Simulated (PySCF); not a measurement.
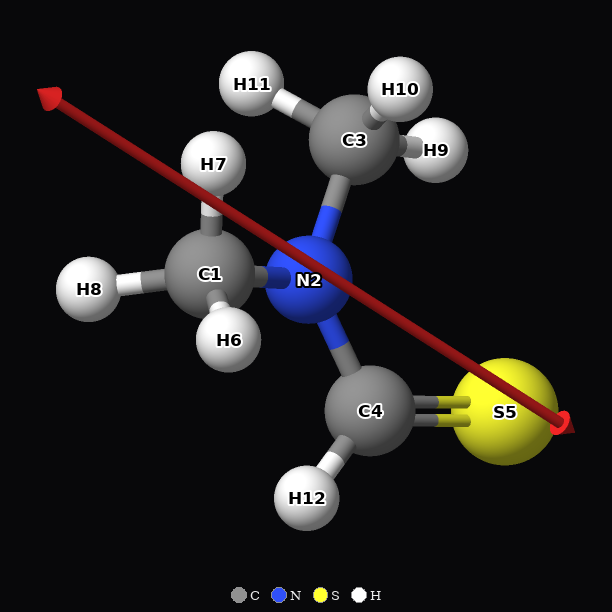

The double arrow shows the direction of the transition dipole to excited singlet state 2 (its length means nothing). Geometry: a frame of a GFN2-xTB molecular-dynamics simulation, not a minimum. Level of theory: TDDFT PBE0/def2-SVPD, vertical, gas phase, core orbitals frozen in the response (PySCF 2.14.0).

**How is the transition polarised?**

Close to the long direction C1···S5.

**Give its energy, strength and character.**

4.69 eV (264 nm), oscillator strength 0.23, mainly HOMO−1 → LUMO (weight 0.94); transition dipole 3.56 D.

Run time: the TDDFT PBE0/def2-SVPD run behind this (12 atoms in its input) took 35 s of wall time on one thread (processor not recorded).
